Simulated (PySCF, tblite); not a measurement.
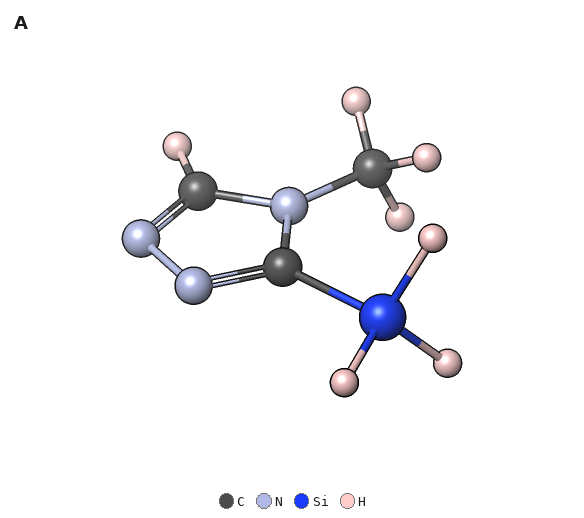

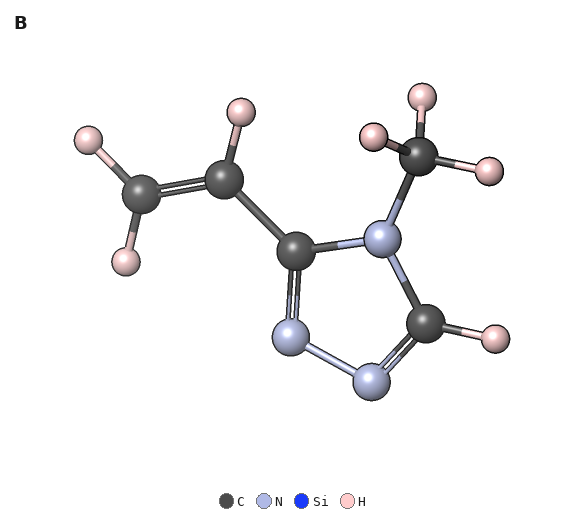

Two related species, optimised with GFN2-xTB; properties computed with PySCF 2.14.0. Both: charge 0, singlet.

**Identify both.**

A is C3H7N3Si (Cn1cnnc1[SiH3]), B is C5H7N3 (C=Cc1nncn1C).

Compare them. With PBE0/pcSseg-1: dipole moment (D), HOMO–LUMO gap (eV), HOMO energy (Kohn–Sham orbital) (eV).

```tsv
quantity	A	B
dipole moment (D)	5.80	5.96
HOMO–LUMO gap (eV)	6.96	5.68
HOMO energy (Kohn–Sham orbital) (eV)	−7.15	−6.76
```

Each is one conformer, and GFN2-xTB frequency runs at these geometries show minima.

The geometry is semi-empirical. Around Si such bond lengths and angles can be off by a tenth of an ångström or more and by several degrees, and values that hang on the shape move with them.

Timing: 4 timed runs behind this (inputs of 14 to 15 atoms) took 0.29 to 21 s of wall time each, on one thread of Arm Neoverse V1 or Arm Neoverse V2. The hosts were shared, so the times are rough.
